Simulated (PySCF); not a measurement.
**One shape, several levels: doublet [HNO2]+**

We compute a comparison of 6 runs (RPA/STO-3G, UMP2/STO-3G, NEVPT2(3,3)/STO-3G, ROCCSD(T)/STO-3G, UCCSD(T)/STO-3G, FCI/STO-3G) of doublet [HNO2]+. Input form: a Python script.

The results are computed with PySCF 2.14.0.

## 1. The structure to begin with

[HNO2]+: 4 atoms, total charge +1, spin state doublet. As SMILES of the parent species, `O=NO`. The shape is that of a PBE0-D4/def2-TZVP optimisation. That shape belongs to the parent species and isn't relaxed for this state.

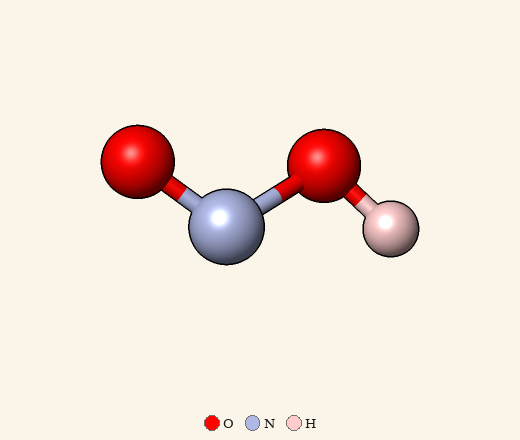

The structure, seen from a chosen angle (oxygen red, nitrogen light blue, hydrogen pink).

## 2. The energy at RPA/STO-3G (run 1)

Input file job.py:

```python
from pyscf import gto, scf
from pyscf.gw.urpa import URPA

mol = gto.M(
    atom='O 0.413650 0.047230 1.437260; N 0.320150 -0.419400 0.377370; O -0.362650 0.434660 -0.492650; H -0.371140 -0.062490 -1.321980',
    spin=1,
    verbose=3,
    max_memory=1860,
    basis='sto-3g',
    charge=1,
)

calc0 = scf.UHF(mol)
calc0.conv_tol = 1e-10
calc0.kernel()
if not calc0.converged:
    calc0 = calc0.newton().run(calc0.mo_coeff, calc0.mo_occ)

rpa = URPA(calc0, frozen=3)
rpa.kernel()
e_exx = calc0.e_tot
energy = e_exx + rpa.e_corr
print('Final energy', energy)
```

On the command line:

```
$ OMP_NUM_THREADS=1 python job.py
```

Log:

```text
converged SCF energy = -201.616181634888  <S^2> = 0.93112204  2S+1 = 2.1735888
E(URPA) = -201.797897828897  E_corr = -0.174475100376438  E_hf = -201.623422728521
Final energy -201.79065673526458
```

It took 0.68 s on 1 thread of Arm Neoverse V2, shared host; peak memory 0.12 GiB.

## 3. The energy at UMP2/STO-3G (run 2)

Input file job.py:

```python
from pyscf import gto, mp

system = gto.Mole()
system.atom = [
    ('O', (0.413650, 0.047230, 1.437260)),
    ('N', (0.320150, -0.419400, 0.377370)),
    ('O', (-0.362650, 0.434660, -0.492650)),
    ('H', (-0.371140, -0.062490, -1.321980)),
]
system.verbose = 3
system.charge = 1
system.max_memory = 1860
system.spin = 1
system.basis = 'sto-3g'
system.build()

calc0 = system.UHF()
calc0.conv_tol = 1e-10
calc0.kernel()
if not calc0.converged:
    calc0 = calc0.newton().run(calc0.mo_coeff, calc0.mo_occ)

pt = mp.MP2(calc0, frozen=3).run()
etot = pt.e_tot
print(f'total energy: {etot:.8f} hartree')
```

On the command line:

```
$ OMP_NUM_THREADS=1 python job.py
```

Log:

```text
converged SCF energy = -201.616181634888  <S^2> = 0.93112204  2S+1 = 2.1735888
E(UMP2) = -201.773728055742  E_corr = -0.157546420853531
E(SCS-UMP2) = -201.768445560979  E_corr = -0.152263926090501
total energy: -201.77372806 hartree
```

Wall time 0.62 s (1 thread of Arm Neoverse V2, shared host); peak memory 0.12 GiB.

Runs 3 to 4 aren't shown in full; the table further down has their settings and results.

## 4. The energy at UCCSD(T)/STO-3G (run 5)

Input file calc.py:

```python
from pyscf import gto, scf, cc

mol = gto.Mole()
mol.atom = '''
O      0.781685     0.089252     2.716028
N      0.604996    -0.792551     0.713126
O     -0.685309     0.821388    -0.930974
H     -0.701353    -0.118089    -2.498180
'''
mol.max_memory = 1860
mol.basis = 'sto-3g'
mol.unit = 'bohr'
mol.charge = 1
mol.spin = 1
mol.verbose = 3
mol.build()

myscf = scf.UHF(mol)
myscf.conv_tol = 1e-10
myscf.kernel()
if not myscf.converged:
    myscf = myscf.newton().run(myscf.mo_coeff, myscf.mo_occ)

mycc = cc.CCSD(myscf, frozen=3)
mycc.kernel()
e_t = mycc.ccsd_t()
etot = mycc.e_tot + e_t
print('E = %.10f Eh' % etot)
```

On the command line:

```
$ OMP_NUM_THREADS=1 python calc.py
```

Log:

```text
converged SCF energy = -201.616181635272  <S^2> = 0.93112222  2S+1 = 2.1735889
E(UCCSD) = -201.8197679308379  E_corr = -0.2035862955662195
UCCSD(T) correction = -0.00783499580188667
E = -201.8276029266 Eh
```

Wall time 0.7 s (1 thread of Arm Neoverse V2, shared host); peak memory 0.1 GiB.

## 5. A single-point energy at FCI/STO-3G (run 6)

Input file geometry.xyz:

```xyz
4
HNO2
O      0.413650     0.047230     1.437260
N      0.320150    -0.419400     0.377370
O     -0.362650     0.434660    -0.492650
H     -0.371140    -0.062490    -1.321980
```

Input file run.py:

```python
from pyscf import gto, scf, mcscf

system = gto.M(
    atom='geometry.xyz',
    spin=1,
    basis='sto-3g',
    charge=1,
    max_memory=1860,
    verbose=3,
)

mf = scf.ROHF(system)
mf.conv_tol = 1e-10
mf.kernel()
if not mf.converged:
    mf = mf.newton().run(mf.mo_coeff, mf.mo_occ)

cas = mcscf.CASCI(mf, mf.mo_coeff.shape[-1] - 3, (system.nelec[0] - 3, system.nelec[1] - 3))  # full CI above the frozen core
cas.fix_spin_(ss=0.75)
cas.kernel()
e_final = cas.e_tot
print('E = %.10f Eh' % e_final)
```

On the command line:

```
$ OMP_NUM_THREADS=1 python run.py
```

Log:

```text
converged SCF energy = -201.606777181436
CASCI E = -201.832695440945  E(CI) = -80.5322775142535  S^2 = 0.7500000
E = -201.8326954409 Eh
```

Wall time 37 s (1 thread of Arm Neoverse V2, shared host); peak memory 0.32 GiB.

## 6. All runs side by side

```tsv
run	level	energy (Eh)	correlation energy (mEh)	⟨S²⟩	wall time
1	RPA/STO-3G	-201.790657	-174.5	0.931	0.68 s
2	UMP2/STO-3G	-201.773728	-157.5	0.931	0.62 s
3	NEVPT2(3,3)/STO-3G	-201.789178	–	–	0.78 s
4	ROCCSD(T)/STO-3G	-201.828518	-221.7	0.750	0.76 s
5	UCCSD(T)/STO-3G	-201.827603	-211.4	0.931	0.7 s
6	FCI/STO-3G	-201.832695	-225.9	–	37 s
```

## 7. Summary of results

| quantity | value |
| --- | --- |
| run 6: total energy | -201.83270 Eh |
| run 6: correlation energy (3 core orbitals frozen) | -225.9 mEh |

In words: Against full CI in this basis: UMP2 +59.0 mEh; NEVPT2(3,3) +43.5 mEh; ROCCSD(T) +4.2 mEh; UCCSD(T) +5.1 mEh. Spin contamination: run 1 ⟨S²⟩ = 0.93, run 2 ⟨S²⟩ = 0.93, run 5 ⟨S²⟩ = 0.93. All runs together took 40 s, the longest 37 s.
